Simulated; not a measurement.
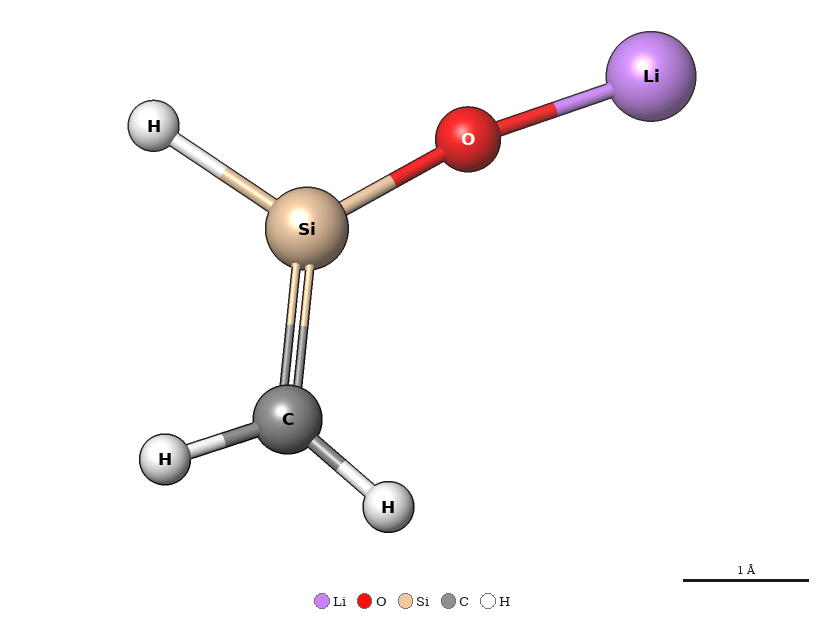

Ball-and-stick drawing of a structure. Multiple sticks mark multiple bonds (one Kekulé form).

Give the formula.

Answer. CH₃LiOSi, 7 atoms: 1 carbon, 3 hydrogen, 1 lithium, 1 oxygen and 1 silicon.

Name functional groups in it.

Answer. Among them: Si–H bond, Si–O bond.

The parts below concern this one geometry. Atoms keep their numbers from picture to picture. The computed structure is the end point of a PBE0-D4/def2-TZVP optimisation. No frequency run is at hand to confirm it as a minimum.

## Symmetry

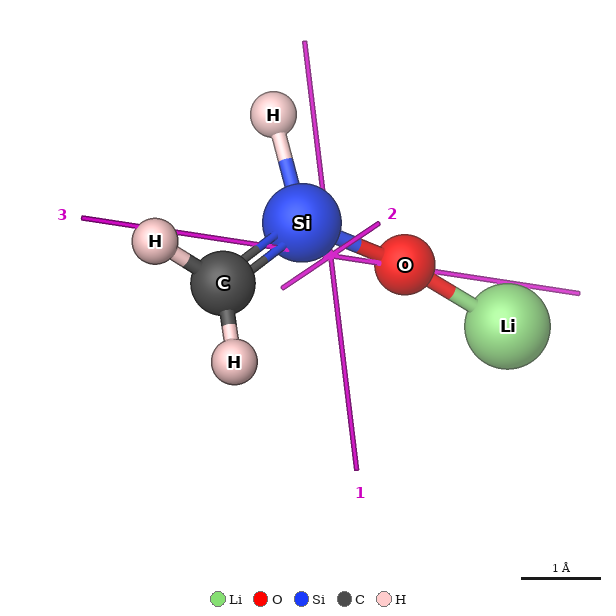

The three principal axes of inertia are drawn and numbered. Atoms fade into the background with distance from the viewer. No frequency run is at hand to confirm it as a minimum. Masses are those of the most abundant isotopes; constants are for the rigid equilibrium geometry.

Which line is the a axis (least moment of inertia), which b and which c?

Answer. a is line 3, b is line 1, c is line 2; the moments are 18.4, 122, 140 u Å².

Classify the rotor and give the rotational constants (MHz).

Answer. An asymmetric top (Cs): A = 27530, B = 4141, C = 3600 MHz. Ray's parameter κ is −0.95, close to the prolate limit.

## Charges

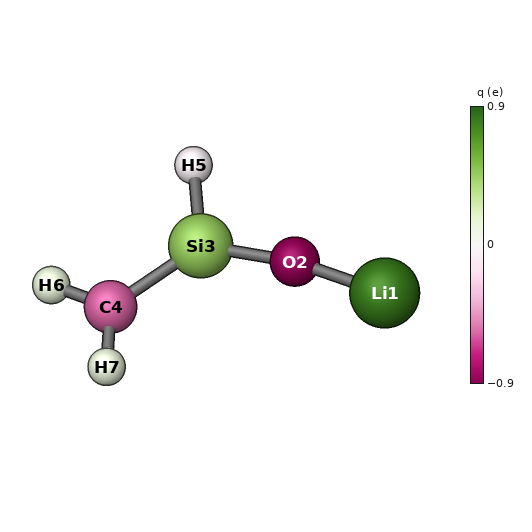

Atoms are coloured by their Mulliken charges. No frequency run is at hand to confirm it as a minimum. Method: RKS PBE0-D4/def2-TZVP.

List the Mulliken charges.

```
atom  value (e)
 Li1       0.80
  O2      −0.88
 Si3       0.46
  C4      −0.58
  H5      −0.06
  H6       0.12
  H7       0.11
```

## Dipole moment

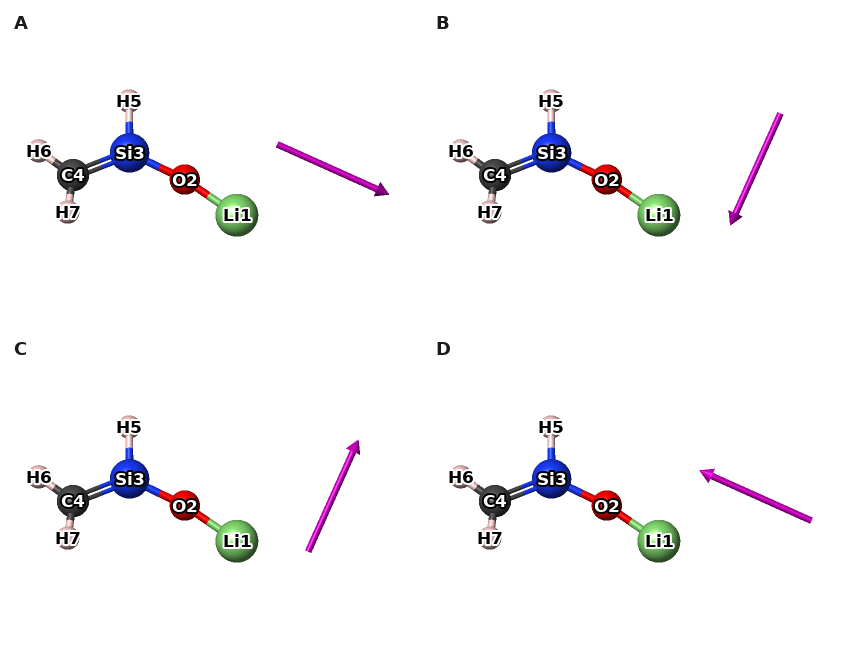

The same molecule four times, each with an arrow. No frequency run is at hand to confirm it as a minimum. Method: RKS PBE0-D4/def2-TZVP.

Which arrow points along the dipole moment, from the negative to the positive end?

Answer. A. The dipole moment is 8.43 D; it points from the side of H6 to the side of Li1 (the outermost atoms at the two ends).

## Electronic properties

No frequency run is at hand to confirm it as a minimum. Properties computed with RKS r2SCAN-D4/def2-TZVPP.

Estimate the dispersion correction.

Answer. −3.0 kJ/mol.

Mulliken values depend strongly on the basis set and can even reverse the polarity of a bond.

Wall time of the runs with 7 atoms in the input: r2SCAN-D4/def2-TZVPP, 4.6 s; PBE0-D4/def2-TZVP relaxation, 26 s. They ran on 2 threads of Arm Neoverse V1. Launch command: `dft run in.yaml --threads 2 --pin off --events-out ev --progress --plain --max-ram 4352MiB`. This isn't a like-for-like benchmark. The hosts were shared, and the program was a development build.
